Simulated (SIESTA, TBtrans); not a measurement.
# Green-function transport: two Ir(111) faces with their outer planes 2.6 Å apart, first of a series, part 3 of 4

Aim: the trend of the conductance over a series that starts from two Ir(111) faces with their outer planes 2.6 Å apart. The current runs along the third cell vector; the first and last atoms are layers of the leads.

SIESTA 5.4.2 and TBtrans 5.4.2; PBE, numerical atomic orbitals (DZP), PseudoDojo norm-conserving files converted to PSML; Green functions with half-infinite leads (the session's first sound run).

So far, conductance (G₀): step 4 (transmission at zero bias, case gap 2.6 Å) 1.34; step 6 (another cell, case gap 3.1 Å) 0.944. Also open channels of the lead: step 4 1.69.

## (8) Transmission at zero bias, case gap 3.6 Å

This step: PBE, numerical atomic orbitals (DZP), PseudoDojo norm-conserving files converted to PSML; Hamiltonian of the periodic cell between leads' self-energies (TBtrans 5.4.2).

TBT.fdf reads:

```
TS.Voltage 0 eV
TBT.HS DEV.TSHS
%block TBT.k
  18 0 0 0.0
  0 18 0 0.0
  0 0 1 0.0
%endblock TBT.k
%block TBT.Contour.line
  from -1.02 eV to 1.02 eV
  delta 0.04 eV
  method mid-rule
%endblock TBT.Contour.line
TBT.T.Bulk true
TBT.DOS.Gf true
TBT.T.Eig 0
TBT.Elecs.Eta 0.0001 eV
%include DEV.fdf
```

Started as:

```sh
$ OMP_NUM_THREADS=1 mpirun -n 4 tbtrans TBT.fdf > s2.tbt0.out
```

Log:

```text
[set-up: chosen lines alone; mixer, timer, moment and ruler lines and repeats of a warning are left out throughout]
                           *  WELCOME TO TBtrans  *
reinit: Reading from file TBT.fdf
reinit: System Label: DEV
tbt: Number of transport k-points = 164
tbt: Electronic temperature (reference)             =  300.0000 K
tbt: No applied bias
tbt:           >> Electrodes <<
tbt: >> Left
tbt:   Chemical shift                               =    0.000000 eV
tbt:   Electronic temperature                       =  300.000000 K
[...]
tbt:   Chemical shift                               =    0.000000 eV
tbt:   Electronic temperature                       =  300.000000 K
tbt:   Electrode self-energy imaginary Eta          =  0.1000E-03 eV
ts:              >> TBtrans contour <<
 Left principal cell is perfect!
 Right principal cell is perfect!
Region (6): [A]-device
  [ 4 -- 9 ]
  [ 1 -- 3 ]
  [ 4 -- 5 ]
  [ 10 -- 12 ]
  [ 8 -- 9 ]
Region (4): [TRI] device region
tbt: [memory] sum of electrode and sparse: 6.651 MB
tbt: Estimated file size of DEV.TBT.nc: 7.380 MB
[...]
Currents (ensure entire Fermi function window):
Left -> Right, V [V] / I [A]:  0.00000     V /  0.00000     A
Left -> Right, V [V] / P [W]:  0.00000     V /  0.00000     W
```

Elapsed: 90 s, on 4 MPI ranks of Arm Neoverse N1, shared host; peak memory 0.21 GiB.

One spin. The transmission by energy, zero at the Fermi level:

```
energy (eV)  transmission
     -1.000         0.440
     -0.800         0.523
     -0.600         0.669
     -0.440         0.700
     -0.400         0.696
     -0.200         0.595
      0.000         0.674
      0.080         0.724
      0.200         0.673
      0.400         0.561
      0.600         0.560
      0.800         0.466
      1.000         0.349
```

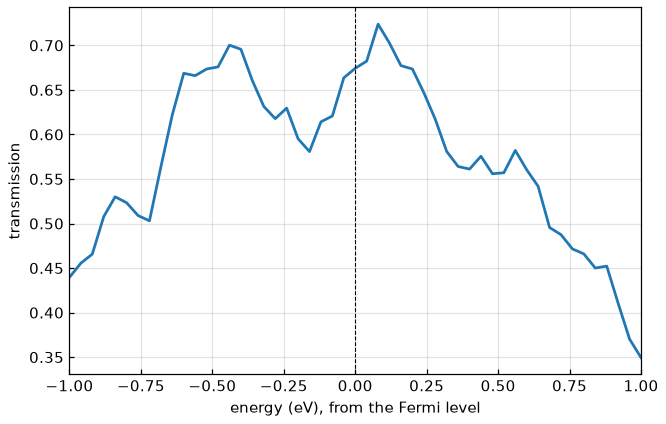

Transmission against energy.

The conductance is 0.672 G0, 0.50 times that of the case gap 2.6 Å. Per area that is a resistance of 0.00124 Ω µm², or 0.738 fΩ m² once the contact resistance of the lead's 1.650 channels (thermal mean) is taken off.

## (9) Self-consistent junction, 0 V, case gap 4.1 Å

This step: PBE, numerical atomic orbitals (DZP), PseudoDojo norm-conserving files converted to PSML; periodic run of the junction (SIESTA 5.4.2).

Changed here: gap 4.1 Å.

DEV.fdf reads:

```
SystemLabel DEV
NumberOfAtoms 12
NumberOfSpecies 1
%block ChemicalSpeciesLabel
  1 77 Ir
%endblock ChemicalSpeciesLabel
LatticeConstant 1.0 Ang
%block LatticeVectors
  2.736503 0.000000 0.000000
  1.368252 2.369881 0.000000
  0.000000 0.000000 28.677801
%endblock LatticeVectors
AtomicCoordinatesFormat Ang
%block AtomicCoordinatesAndAtomicSpecies
  0.000000 0.000000 1.117173 1
  1.368252 0.789960 3.351518 1
  2.736503 1.579921 5.585864 1
  0.000000 0.000000 7.820209 1
  1.368252 0.789960 10.054555 1
  2.736503 1.579921 12.288900 1
  0.000000 0.000000 16.388900 1
  1.368252 0.789960 18.623246 1
  2.736503 1.579921 20.857592 1
  0.000000 0.000000 23.091937 1
  1.368252 0.789960 25.326283 1
  2.736503 1.579921 27.560628 1
%endblock AtomicCoordinatesAndAtomicSpecies
XC.Functional GGA
XC.Authors PBE
PAO.BasisSize DZP
PAO.EnergyShift 0.01 Ry
PAO.SplitNorm 0.15
Mesh.Cutoff 300 Ry
ElectronicTemperature 300 K
Spin non-polarized
MaxSCFIterations 200
SCF.MustConverge true
SCF.DM.Tolerance 0.0001
SCF.H.Tolerance 0.001 eV
SCF.Mixer.Method Pulay
SCF.Mixer.Weight 0.05
SCF.Mixer.History 10
WriteMullikenPop 1
%block kgrid.MonkhorstPack
  10 0 0 0.0
  0 10 0 0.0
  0 0 2 0.0
%endblock kgrid.MonkhorstPack
%block TS.Elecs
  Left
  Right
%endblock TS.Elecs
%block TS.Elec.Left
  HS ELEC.TSHS
  DM-init bulk
  chemical-potential Left
  semi-inf-direction -A3
  electrode-position 1
  bulk true
  Eta 0.0001 eV
  Out-of-core true
  tbt.Out-of-core false
%endblock TS.Elec.Left
%block TS.Elec.Right
  HS ELEC.TSHS
  DM-init bulk
  chemical-potential Right
  semi-inf-direction +A3
  electrode-position end -1
  bulk true
  Eta 0.0001 eV
  Out-of-core true
  tbt.Out-of-core false
%endblock TS.Elec.Right
%block TS.ChemPots
  Left
  Right
%endblock TS.ChemPots
%block TS.ChemPot.Left
  mu V/2
  contour.eq
    begin
      C-Left
      T-Left
    end
%endblock TS.ChemPot.Left
%block TS.Contour.C-Left
  part circle
  from -120.0 eV + V/2 to -10 kT + V/2
  points 40
  method g-legendre
%endblock TS.Contour.C-Left
%block TS.Contour.T-Left
  part tail
  from prev to inf
  points 10
  method g-fermi
%endblock TS.Contour.T-Left
%block TS.ChemPot.Right
  mu -V/2
  contour.eq
    begin
      C-Right
      T-Right
    end
%endblock TS.ChemPot.Right
%block TS.Contour.C-Right
  part circle
  from -120.0 eV - V/2 to -10 kT - V/2
  points 40
  method g-legendre
%endblock TS.Contour.C-Right
%block TS.Contour.T-Right
  part tail
  from prev to inf
  points 10
  method g-fermi
%endblock TS.Contour.T-Right
TS.Elecs.Neglect.Principal true
TS.Contours.Eq.Pole 2.5 eV
%block TS.Contours.nEq
  neq
%endblock TS.Contours.nEq
%block TS.Contour.nEq.neq
  part line
  from -|V|/2 - 5 kT to |V|/2 + 5 kT
  delta 0.02 eV
  method mid-rule
%endblock TS.Contour.nEq.neq
Diag.ParallelOverK true
SaveElectrostaticPotential true
DM.UseSaveDM true
SolutionMethod diagon
TS.HS.Save true
```

Started as:

```sh
$ OMP_NUM_THREADS=1 mpirun -n 4 siesta DEV.fdf > s3.scf0.out
```

Log:

```text
[...]
initatomlists: Number of atoms, orbitals, and projectors:     12   228   384
siesta: k-grid: Number of k-points = 116
Attempting to read DM from file... Failed...
InitMesh: MESH = 30 x 30 x 300 = 270000
[...]
iscf     Eharris(eV)        E_KS(eV)     FreeEng(eV)     dDmax    Ef(eV) dHmax(eV)
[...]
scf:   25   -37587.099235   -37587.099236   -37587.123249  0.000170 -1.591628  0.001792
   scf:   26   -37587.099238   -37587.099237   -37587.123250  0.000059 -1.591684  0.001896
   scf:   27   -37587.099244   -37587.099241   -37587.123251  0.000168 -1.591767  0.001096
   scf:   28   -37587.099241   -37587.099241   -37587.123251  0.000020 -1.591816  0.000927
[...]
SCF Convergence by DM+H criterion
max |DM_out - DM_in|         :     0.0000197169
max |H_out - H_in|      (eV) :     0.0009269083
SCF cycle converged after 28 iterations
siesta:         Total =  -37587.099241
siesta:         Fermi =      -1.591816
Job completed
```

Run time: 1.8 min. Hardware: 4 MPI ranks; peak memory 0.86 GiB.

The potential energy less E_F, planar mean oscillates, so the rows of the table below give means over windows of 2.29 Å about each position, cut where the curve ends. Its maxima inside the range that stand out by 2 % of the span (Å: eV): 2.2: -1.76, 4.5: -1.74, 6.7: -1.73, 8.9: -1.80, 11.2: -1.53, 14.3: 4.79, 17.5: -1.53, 19.8: -1.80, 22.0: -1.73, 24.2: -1.74, 26.5: -1.76. Its minima: 1.1: -39.3, 3.3: -39.4, 5.5: -39.2, 7.8: -39.3, 10.0: -39.4, 12.3: -38.6, 16.3: -38.6, 18.6: -39.4, 20.8: -39.3, 23.1: -39.2, 25.3: -39.4, 27.5: -39.3.

Electrostatic, planar mean. The potential energy less E_F, planar mean by z; means over each step:

```
z (Å)  potential energy less E_F, planar mean (eV)
 1.15                                        -17.1
 3.44                                        -17.1
 5.72                                        -17.1
 8.02                                        -17.2
10.30                                        -17.2
12.59                                        -15.6
14.88                                        0.116
17.18                                        -17.5
19.46                                        -17.8
21.75                                        -17.9
24.04                                        -17.9
26.34                                        -18.0
```

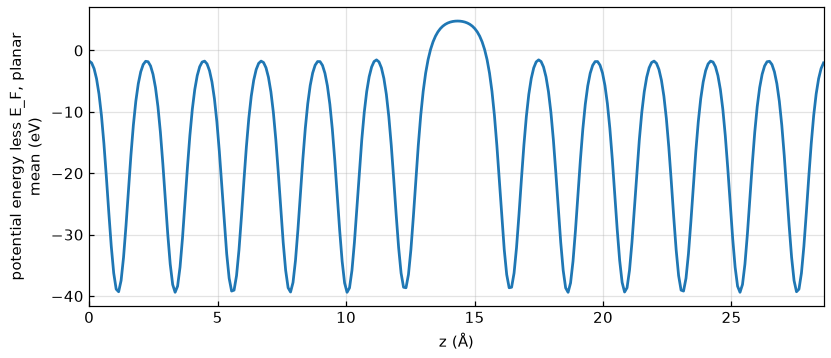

Potential energy less E_F, planar mean, plotted against z.

Counted from each run's Fermi level, the end layer's on-site energies lie 0.016 eV from those of the bulk electrode, a small step on average.

## (10) T(E) at 0 V, case gap 4.1 Å

This step: PBE, numerical atomic orbitals (DZP), PseudoDojo norm-conserving files converted to PSML; Hamiltonian of the periodic cell between leads' self-energies (TBtrans 5.4.2).

TBT.fdf is that of step 8.

Started as:

```sh
$ OMP_NUM_THREADS=1 mpirun -n 4 tbtrans TBT.fdf > s3.tbt0.out
```

Log:

```text
[set-up: chosen lines alone; mixer, timer, moment and ruler lines and repeats of a warning are left out throughout]
                           *  WELCOME TO TBtrans  *
reinit: Reading from file TBT.fdf
reinit: System Label: DEV
tbt: Number of transport k-points = 164
tbt: Electronic temperature (reference)             =  300.0000 K
tbt: No applied bias
tbt:           >> Electrodes <<
tbt: >> Left
tbt:   Chemical shift                               =    0.000000 eV
tbt:   Electronic temperature                       =  300.000000 K
[...]
tbt:   Chemical shift                               =    0.000000 eV
tbt:   Electronic temperature                       =  300.000000 K
tbt:   Electrode self-energy imaginary Eta          =  0.1000E-03 eV
ts:              >> TBtrans contour <<
 Left principal cell is perfect!
 Right principal cell is perfect!
Region (6): [A]-device
  [ 4 -- 9 ]
  [ 1 -- 3 ]
  [ 4 -- 5 ]
  [ 10 -- 12 ]
  [ 8 -- 9 ]
Region (4): [TRI] device region
tbt: [memory] sum of electrode and sparse: 6.555 MB
tbt: Estimated file size of DEV.TBT.nc: 7.380 MB
[...]
Currents (ensure entire Fermi function window):
Left -> Right, V [V] / I [A]:  0.00000     V /  0.00000     A
Left -> Right, V [V] / P [W]:  0.00000     V /  0.00000     W
```

It took 89 s on 4 MPI ranks; peak memory 0.23 GiB.

One spin. Transmission against energy, zero at the Fermi level:

```
energy (eV)  transmission
     -1.000         0.305
     -0.920         0.322
     -0.880         0.356
     -0.800         0.334
     -0.720         0.329
     -0.600         0.338
     -0.520         0.357
     -0.400         0.412
     -0.360         0.428
     -0.320         0.410
     -0.200         0.318
     -0.120         0.299
      0.000         0.333
      0.120         0.367
      0.160         0.384
      0.200         0.354
      0.320         0.293
      0.400         0.270
      0.480         0.269
      0.600         0.285
      0.720         0.247
      0.800         0.245
      0.880         0.204
      1.000         0.171
```

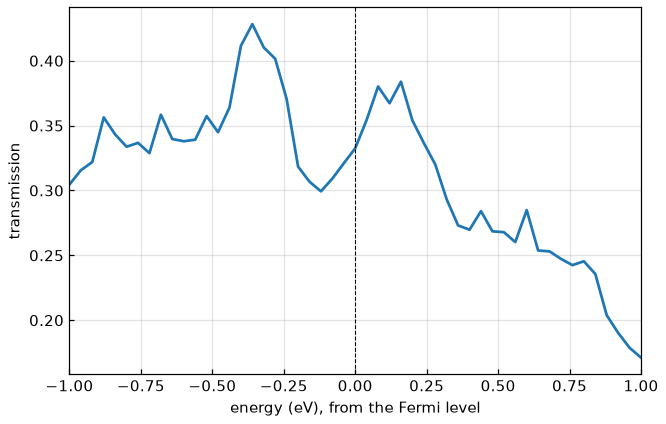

Transmission, plotted against energy.

The conductance is 0.337 G0, 0.25 times that of the case gap 2.6 Å. Per area that is a resistance of 0.00249 Ω µm², or 1.98 fΩ m² once the contact resistance of the lead's 1.650 channels (thermal mean) is taken off.

## (11) The junction at zero bias, case gap 4.6 Å

This step: PBE, numerical atomic orbitals (DZP), PseudoDojo norm-conserving files converted to PSML; periodic run of the junction (SIESTA 5.4.2).

Changed here: gap 4.6 Å.

Edit DEV.fdf of step 9 so:

```diff
@@ -10,3 +10,3 @@
   1.368252 2.369881 0.000000
-  0.000000 0.000000 28.677801
+  0.000000 0.000000 29.177801
 %endblock LatticeVectors
@@ -20,8 +20,8 @@
   2.736503 1.579921 12.288900 1
-  0.000000 0.000000 16.388900 1
-  1.368252 0.789960 18.623246 1
-  2.736503 1.579921 20.857592 1
-  0.000000 0.000000 23.091937 1
-  1.368252 0.789960 25.326283 1
-  2.736503 1.579921 27.560628 1
+  0.000000 0.000000 16.888900 1
+  1.368252 0.789960 19.123246 1
+  2.736503 1.579921 21.357592 1
+  0.000000 0.000000 23.591937 1
+  1.368252 0.789960 25.826283 1
+  2.736503 1.579921 28.060628 1
 %endblock AtomicCoordinatesAndAtomicSpecies
```

Started as:

```sh
$ OMP_NUM_THREADS=1 mpirun -n 4 siesta DEV.fdf > s4.scf0.out
```

Log:

```text
[...]
initatomlists: Number of atoms, orbitals, and projectors:     12   228   384
siesta: k-grid: Number of k-points = 116
Attempting to read DM from file... Failed...
InitMesh: MESH = 30 x 30 x 320 = 288000
[...]
iscf     Eharris(eV)        E_KS(eV)     FreeEng(eV)     dDmax    Ef(eV) dHmax(eV)
[...]
scf:   25   -37586.871229   -37586.871228   -37586.899445  0.000074 -1.632919  0.001836
   scf:   26   -37586.871229   -37586.871229   -37586.899445  0.000046 -1.633016  0.001365
   scf:   27   -37586.871230   -37586.871229   -37586.899446  0.000021 -1.633027  0.001957
   scf:   28   -37586.871231   -37586.871230   -37586.899446  0.000055 -1.633199  0.000999
[...]
SCF Convergence by DM+H criterion
max |DM_out - DM_in|         :     0.0000545259
max |H_out - H_in|      (eV) :     0.0009989935
SCF cycle converged after 28 iterations
siesta:         Total =  -37586.871230
siesta:         Fermi =      -1.633199
Job completed
```

Run time: 1.9 min. Hardware: 4 MPI ranks; peak memory 0.86 GiB.

The potential energy less E_F, planar mean oscillates, so the rows of the table below give means over windows of 2.28 Å about each position, cut where the curve ends. Its maxima inside the range that stand out by 2 % of the span (Å: eV): 2.3: -1.79, 4.5: -1.72, 6.7: -1.79, 8.9: -1.73, 11.2: -1.57, 14.6: 4.59, 18.0: -1.57, 20.2: -1.73, 22.4: -1.79, 24.7: -1.72, 27.0: -1.79. Its minima: 1.1: -39.3, 3.4: -39.3, 5.6: -39.3, 7.8: -39.3, 10.0: -39.3, 12.3: -38.8, 16.9: -38.8, 19.1: -39.3, 21.3: -39.3, 23.6: -39.3, 25.8: -39.3, 28.1: -39.3.

Electrostatic, planar mean. Table of potential energy less E_F, planar mean by z; means over each step:

```
z (Å)  potential energy less E_F, planar mean (eV)
 1.14                                        -17.2
 3.42                                        -17.2
 5.70                                        -17.2
 7.98                                        -17.2
10.26                                        -17.2
12.54                                        -15.8
14.82                                         3.78
17.10                                        -16.6
19.38                                        -17.3
21.66                                        -17.2
23.94                                        -17.3
26.22                                        -17.3
28.50                                        -21.6
```

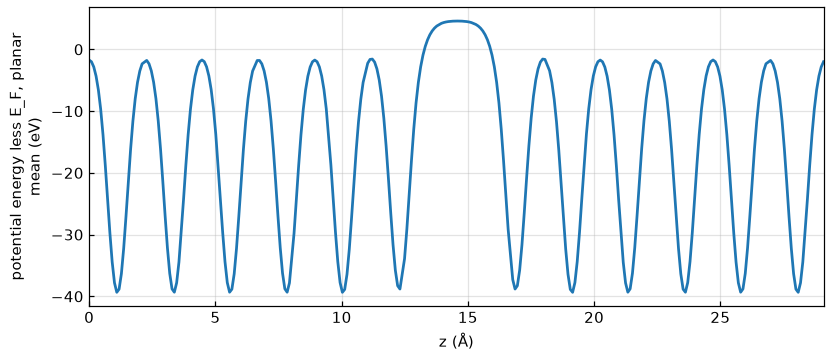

Potential energy less E_F, planar mean, plotted against z.

Counted from each run's Fermi level, the end layer's on-site energies lie 0.014 eV from those of the bulk electrode, a small step on average.

## (12) Transmission at zero bias, case gap 4.6 Å

This step: PBE, numerical atomic orbitals (DZP), PseudoDojo norm-conserving files converted to PSML; Hamiltonian of the periodic cell between leads' self-energies (TBtrans 5.4.2).

TBT.fdf is that of step 10.

Started as:

```sh
$ OMP_NUM_THREADS=1 mpirun -n 4 tbtrans TBT.fdf > s4.tbt0.out
```

Log:

```text
[set-up: chosen lines alone; mixer, timer, moment and ruler lines and repeats of a warning are left out throughout]
                           *  WELCOME TO TBtrans  *
reinit: Reading from file TBT.fdf
reinit: System Label: DEV
tbt: Number of transport k-points = 164
tbt: Electronic temperature (reference)             =  300.0000 K
tbt: No applied bias
tbt:           >> Electrodes <<
tbt: >> Left
tbt:   Chemical shift                               =    0.000000 eV
tbt:   Electronic temperature                       =  300.000000 K
[...]
tbt:   Chemical shift                               =    0.000000 eV
tbt:   Electronic temperature                       =  300.000000 K
tbt:   Electrode self-energy imaginary Eta          =  0.1000E-03 eV
ts:              >> TBtrans contour <<
 Left principal cell is perfect!
 Right principal cell is perfect!
Region (6): [A]-device
  [ 4 -- 9 ]
  [ 1 -- 3 ]
  [ 4 -- 5 ]
  [ 10 -- 12 ]
  [ 8 -- 9 ]
Region (4): [TRI] device region
tbt: [memory] sum of electrode and sparse: 6.547 MB
tbt: Estimated file size of DEV.TBT.nc: 7.380 MB
[...]
Currents (ensure entire Fermi function window):
Left -> Right, V [V] / I [A]:  0.00000     V /  0.00000     A
Left -> Right, V [V] / P [W]:  0.00000     V /  0.00000     W
```

Run time: 89 s. Hardware: 4 MPI ranks; peak memory 0.23 GiB.

One spin. Table of transmission by energy, zero at the Fermi level:

```
energy (eV)  transmission
     -1.000         0.151
     -0.960         0.209
     -0.840         0.131
     -0.680         0.132
     -0.520        0.0878
     -0.400         0.100
     -0.320         0.169
     -0.240         0.105
     -0.080        0.0847
      0.000        0.0856
      0.080         0.109
      0.200         0.134
      0.240         0.101
      0.400        0.0733
      0.520        0.0746
      0.680        0.0838
      0.840        0.0657
      1.000        0.0527
```

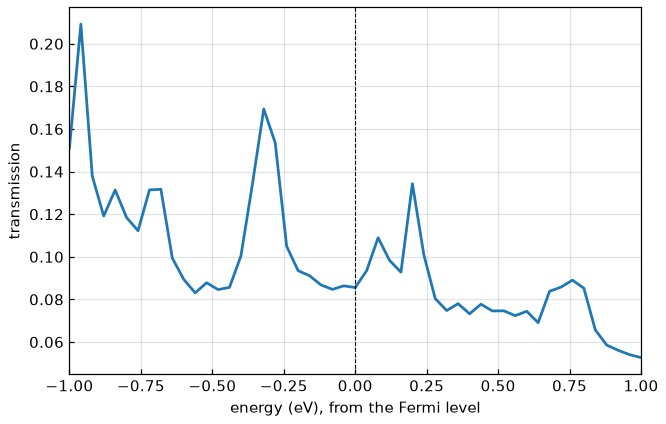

Transmission against energy.

The conductance is 0.0895 G0, 0.067 times that of the case gap 2.6 Å. Per area that is a resistance of 0.00935 Ω µm², or 8.84 fΩ m² once the contact resistance of the lead's 1.650 channels (thermal mean) is taken off.

## (13) The junction at zero bias, case gap 5.2 Å

This step: PBE, numerical atomic orbitals (DZP), PseudoDojo norm-conserving files converted to PSML; periodic run of the junction (SIESTA 5.4.2).

Changed here: gap 5.2 Å.

Edit DEV.fdf of step 11 so:

```diff
@@ -10,3 +10,3 @@
   1.368252 2.369881 0.000000
-  0.000000 0.000000 29.177801
+  0.000000 0.000000 29.777801
 %endblock LatticeVectors
@@ -20,8 +20,8 @@
   2.736503 1.579921 12.288900 1
-  0.000000 0.000000 16.888900 1
-  1.368252 0.789960 19.123246 1
-  2.736503 1.579921 21.357592 1
-  0.000000 0.000000 23.591937 1
-  1.368252 0.789960 25.826283 1
-  2.736503 1.579921 28.060628 1
+  0.000000 0.000000 17.488900 1
+  1.368252 0.789960 19.723246 1
+  2.736503 1.579921 21.957592 1
+  0.000000 0.000000 24.191937 1
+  1.368252 0.789960 26.426283 1
+  2.736503 1.579921 28.660628 1
 %endblock AtomicCoordinatesAndAtomicSpecies
```

Started as:

```sh
$ OMP_NUM_THREADS=1 mpirun -n 4 siesta DEV.fdf > s5.scf0.out
```

Log:

```text
[...]
initatomlists: Number of atoms, orbitals, and projectors:     12   228   384
siesta: k-grid: Number of k-points = 116
Attempting to read DM from file... Failed...
InitMesh: MESH = 30 x 30 x 320 = 288000
[...]
iscf     Eharris(eV)        E_KS(eV)     FreeEng(eV)     dDmax    Ef(eV) dHmax(eV)
[...]
scf:   27   -37586.772490   -37586.772489   -37586.803492  0.000103 -1.681108  0.002535
   scf:   28   -37586.772490   -37586.772490   -37586.803493  0.000069 -1.681279  0.001598
   scf:   29   -37586.772490   -37586.772490   -37586.803493  0.000016 -1.681314  0.001575
   scf:   30   -37586.772491   -37586.772490   -37586.803493  0.000028 -1.681414  0.000792
[...]
SCF Convergence by DM+H criterion
max |DM_out - DM_in|         :     0.0000281131
max |H_out - H_in|      (eV) :     0.0007917997
SCF cycle converged after 30 iterations
siesta:         Total =  -37586.772490
siesta:         Fermi =      -1.681414
Job completed
```

The job ended after 2 min (4 MPI ranks; peak memory 0.86 GiB).

The potential energy less E_F, planar mean oscillates, so the rows of the table below give means over windows of 2.23 Å about each position, cut where the curve ends. Its maxima inside the range that stand out by 2 % of the span (Å: eV): 2.3: -1.99, 4.5: -1.71, 6.8: -2.00, 8.9: -1.73, 11.3: -1.74, 14.9: 4.45, 18.6: -1.53, 20.8: -1.73, 23.1: -1.73, 25.3: -1.71, 27.5: -1.71. Its minima: 1.1: -39.4, 3.4: -39.4, 5.6: -39.4, 7.8: -39.4, 10.1: -39.4, 12.3: -38.9, 17.5: -38.9, 19.7: -39.4, 22.0: -39.4, 24.2: -39.4, 26.4: -39.4, 28.7: -39.4.

Electrostatic, planar mean. Potential energy less E_F, planar mean against z; means over each step:

```
z (Å)  potential energy less E_F, planar mean (eV)
 1.11                                        -17.5
 3.34                                        -17.5
 5.57                                        -17.5
 7.80                                        -17.5
10.03                                        -17.5
12.26                                        -16.8
14.49                                         4.05
16.72                                        -12.3
18.95                                        -17.3
21.18                                        -17.5
23.41                                        -17.4
25.64                                        -17.5
27.87                                        -17.4
```

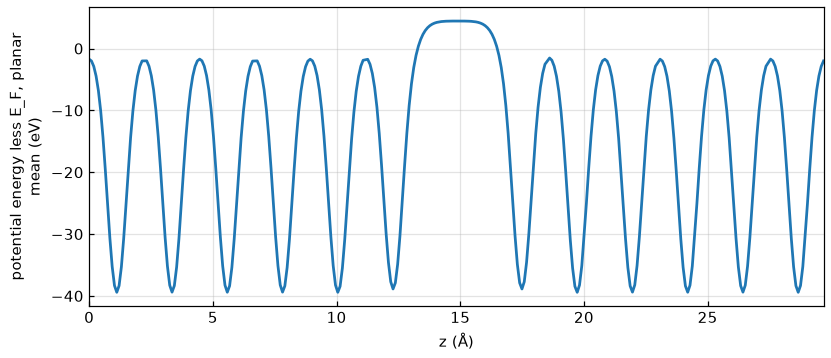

Potential energy less E_F, planar mean against z.

Counted from each run's Fermi level, the end layer's on-site energies lie 0.012 eV from those of the bulk electrode, a small step on average.

(Part 3 of 4 ends here.)

[Logs are printed without paths, hosts, clocks, repeated set-up lines and the standing remarks that a program may print on its own settings, such as how far it seeks lower states.]

[Hosts, paths, dates, database ids (printed as entryN), source tags and the programs' standing remarks are cut or masked in the printed files.]

[The hand estimate by Mott's formula is printed only where it lies within 25 % of the full integral.]
